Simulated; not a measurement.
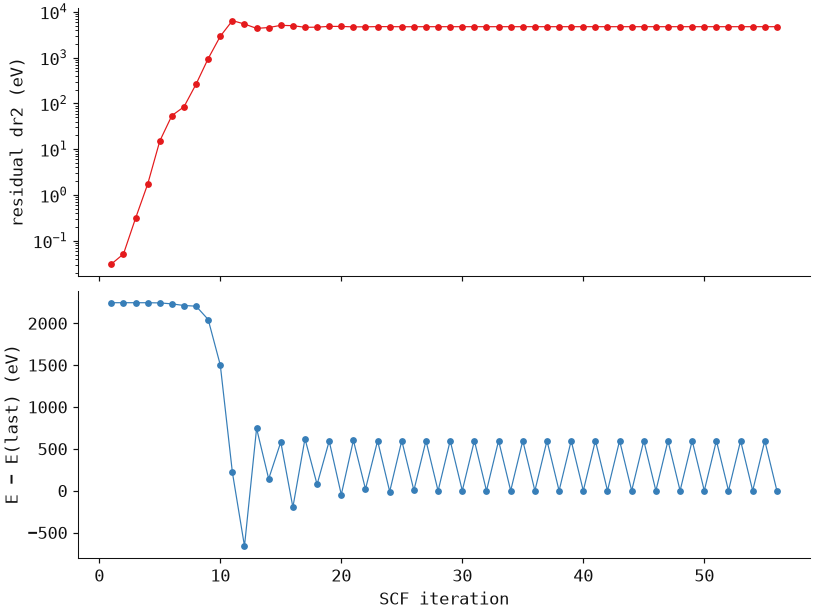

The plot shows the SCF iterations of a calculation: density residual dr2, Harris–Foulkes energy less its last value. The starting density is a sum of atomic densities corrected by a trained network.

- system: SrZrBr3 (P1, 5 atoms in the cell)
- method: DFT, LDA, PAW, plane waves, scalar-relativistic; cutoff 420 eV, 4×4×4 k-mesh, Fermi–Dirac smearing of 0.02 eV
Setting under test: linear mixing, beta 0.7, no preconditioner.

**Did the calculation converge?**

It did not finish: the time limit cut it off after 56 iterations. The residual first climbs from 0.03. In the end the energy jumps back and forth between two values on alternate steps while the residual stays near 5 × 10³, so the iteration is locked in a two-step cycle.

The run behind this (5 atoms in its input) was stopped at its time limit after 2.8 min of wall time on 2 threads of Intel Xeon 6975P-C (Granite Rapids), with a peak memory of 0.42 GiB. The host was shared, and the program was a development build.
